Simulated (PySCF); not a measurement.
Single-point calculation of BH₂Br

System: BH₂Br.
Method: RHF-MP2, frozen core/def2-QZVPP, density fitting (PySCF 2.14.0).

The geometry comes from this level: PBE0-D4/def2-TZVP.

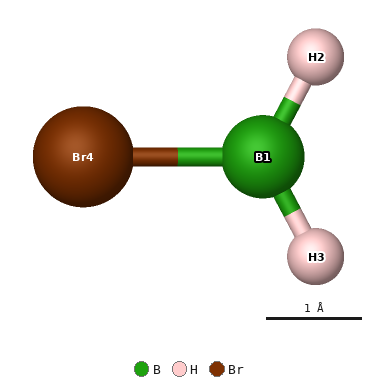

The structure (ball-and-stick view, seen on its broad side; atoms are numbered from 1 in the order of the input).

**The input**
```python
import json, numpy as np
from pyscf import gto, scf, dft, mp, cc
EV, BOHR = 27.211386245988, 0.529177210903
mol = gto.M(atom="""
B -0.649405 -0.640113 -0.114719
H -0.705530 -0.567335 -1.299485
H -0.004850 -1.443779 0.478070
Br -1.651738 0.606042 0.894973
""", basis="def2-qzvpp", charge=0, spin=0, max_memory=7225, verbose=0)
def mean_field(mol, dm=None):
    mf = scf.RHF(mol).density_fit()
    mf.conv_tol = 1e-9
    mf.kernel(dm0=dm)
    if not mf.converged: mf = mf.newton().run(mf.mo_coeff, mf.mo_occ)
    assert mf.converged
    return mf
def d4(mol):
    return 0.0, np.zeros((4, 3))
def energy_and_gradient(mol, dm=None):
    mf = mean_field(mol, dm); e, g = d4(mol)
    return mf, (mf.e_tot + e) * EV, (mf.nuc_grad_method().kernel()[:4] + g) * EV / BOHR
out = {}
mf = mean_field(mol); frozen = 10
print(f"Hartree-Fock energy {mf.e_tot * EV:.6f} eV")
m2 = mp.MP2(mf, frozen=frozen or None).run()
out.update(reference=mf.e_tot * EV, same_spin=m2.e_corr_ss * EV, opposite_spin=m2.e_corr_os * EV, energy=m2.e_tot * EV, converged=True, frozen=frozen)
print(f"MP2 correlation {m2.e_corr * EV:.6f} eV")
out['s2'] = mf.spin_square()[0]; out['nelec'] = mol.nelec
print(f"Total energy {out['energy']:.6f} eV, <S^2> {out['s2']:.4f}")
json.dump(out, open("out.json", "w"), default=float)
```

Command:
```bash
OMP_NUM_THREADS=4 python run.py
```

**The program's output**
```
Hartree-Fock energy -70704.415872 eV
MP2 correlation -19.227534 eV
Total energy -70723.643406 eV, <S^2> 0.0000
```

**Key numbers**

```csv
quantity,value
outcome,converged
total energy,−70723.6434 eV
mean-field energy,−70704.4159 eV
hardware,"4 threads of Oxide Virtual Turin-like, 27 GiB of memory available, shared host"
wall time,3.7 s (CPU time 7.5 s)
peak memory,0.23 GiB
```
